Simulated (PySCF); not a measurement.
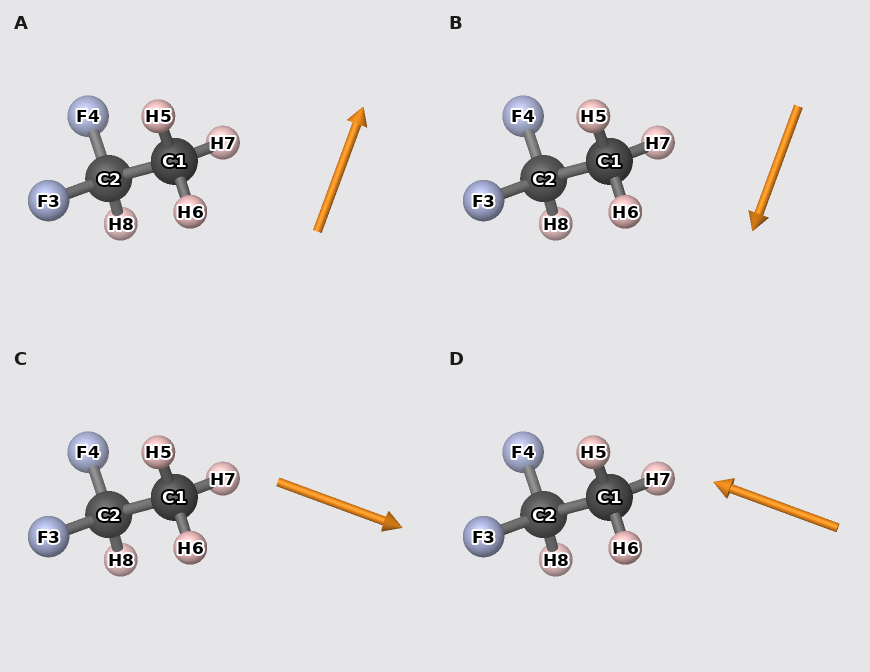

The same molecule four times, each with an arrow. Computed geometry: PBE0-D3(BJ)/def2-SVP optimisation. No frequency run is at hand to confirm it as a minimum. Properties computed with B3LYP/6-31G*, gas phase (PySCF 2.14.0).

Which arrow points along the dipole moment, from the negative to the positive end?

C. The dipole moment is 1.88 D; it points from the side of F3, F4 to the side of H6, H7 (the outermost atoms at the two ends).

The B3LYP/6-31G* indirect spin-spin coupling run behind this (8 atoms in its input) took 4.1 s of wall time on one thread of Arm Neoverse V2, with a peak memory of 0.43 GiB. The host was shared, so the time is rough.
